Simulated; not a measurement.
## TiSeS monolayer, Janus: energy less the reference against strain, fitted and tested on a withheld row

System: TiSeS monolayer, Janus, 1 Ti, 1 S and 1 Se in the cell. From the study “TiSeS monolayer, Janus: modes against uniaxial strain along a, the zigzag direction, with the width clamped”.

Method: DFT PBEsol, scalar-relativistic, plane waves, PAW; PAW set soft_1. Settings shared by all rows: cutoff 420 eV. The width is clamped, so the contraction across the strain that a free sheet shows is left out. The starting cell was built on a prototype and not taken from a measurement. The PAW files were made for PBE; the program adapts parts of them to the functional of the run, but their partial waves stay those of PBE, an approximation that was not tested in this session. Only the zone centre was solved, so an instability at another wavevector cannot show here.

Energies are extrapolated to zero smearing, and E0 is that at rest; the cell is clamped and the atoms are relaxed; all runs use 15×15×1 k points and Methfessel-Paxton smearing of 0.2 eV.

Computed values, one withheld:

```csv
strain (%),energy less the reference (meV/atom)
-3,6.71
-2,2.91
-1,0.71
0,0.00
1,0.68
2,2.71
3,?
4,10.81
5,16.77
```

**Question.** What energy less the reference should the row at strain = 3 % hold? Fit a suitable law to the other rows.

**Law.** Counted from rest, the energy starts with the square of the strain, and a cubic term holds the first anharmonic part. In symbols, E = c2 x² + c3 x³, x in %, with energy less the reference in meV/atom.

**Fit.** Least squares on 7 rows gives c2 = 0.71467 and c3 = -0.0090487.

```csv
strain (%),computed,fit,computed − fit
-3,6.71,6.676,0.034
-2,2.91,2.931,-0.021
-1,0.71,0.724,-0.014
1,0.68,0.706,-0.026
2,2.71,2.786,-0.076
4,10.81,10.856,-0.046
5,16.77,16.736,0.034
```

The cubic term is negative, so stretching costs less than compression of the same size.

**Prediction.** At strain = 3 % the law predicts 6.188 meV/atom. The computed value is 6.10 meV/atom, 0.088 below the prediction. The row lies between fitted rows, so this is an interpolation. The miss is 2.2 times the rms residual of the fit, 0.041.

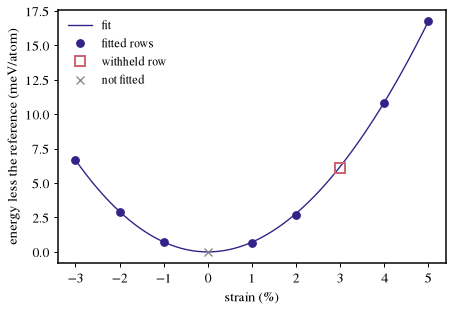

The rows, the fitted law and the withheld row.

Measured cost of this study's runs, whether or not they are used above (PBEsol, TiSeS, 3 atoms, cutoff 420 eV), all on 8 threads of Intel Xeon Platinum 8581C at 2.10GHz (Emerald Rapids), shared host:

| run | k-mesh | runs | wall time |
| --- | --- | --- | --- |
| cell relaxation | 6×6×1 | 1 | 5.2 s |
| cell relaxation | 15×15×1 | 2 | 8.9 to 11 s each |
| DFPT phonons | 15×15×1 | 9 | 36 to 55 s each |
| relaxation of atoms | 15×15×1 | 8 | 18 to 21 s each |

[Logs are printed without paths, hosts, clocks, repeated set-up lines and the standing remarks that a program may print on its own settings, such as how far it seeks lower states.]

[Hosts, paths, dates, database ids (printed as entryN), source tags and the programs' standing remarks are cut or masked in the printed files.]
